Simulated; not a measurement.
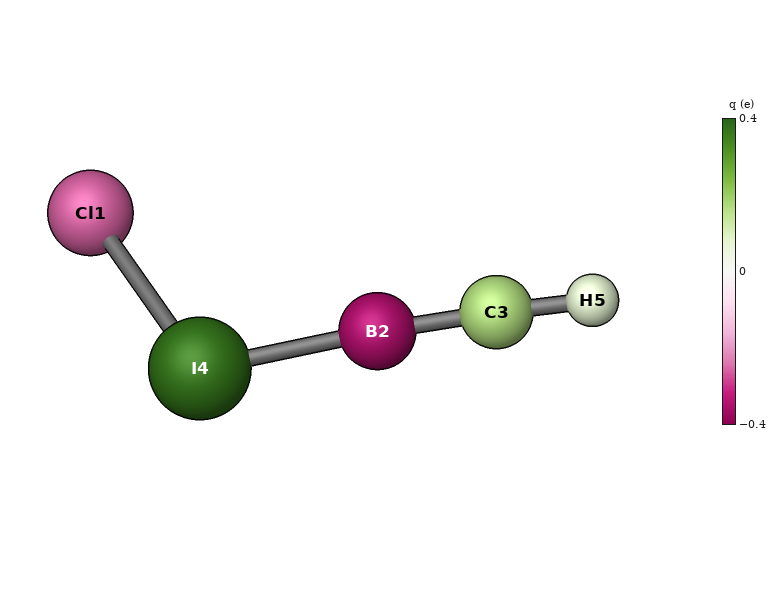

Atoms are coloured by their Mulliken charges. The geometry was computed by an optimisation with PBE-D4/def2-SVP. No frequency run is at hand to confirm it as a minimum. Properties computed with RKS PBE-D4/def2-SVP, core potentials on I.

Which atom carries the highest charge (most positive or least negative)?

Answer. I4 (0.37 e).

And the lowest?

Answer. B2 (−0.35 e).

Give the Mulliken charges atom by atom.

```csv
atom,value (e)
Cl1,−0.26
B2,−0.35
C3,0.17
I4,0.37
H5,0.07
```

Mulliken values depend strongly on the basis set and can even reverse the polarity of a bond.

The run behind this (5 atoms in its input) needed 44 s of wall time on 2 threads of Arm Neoverse V1. The host was shared, so the time is rough. The program was a development build.
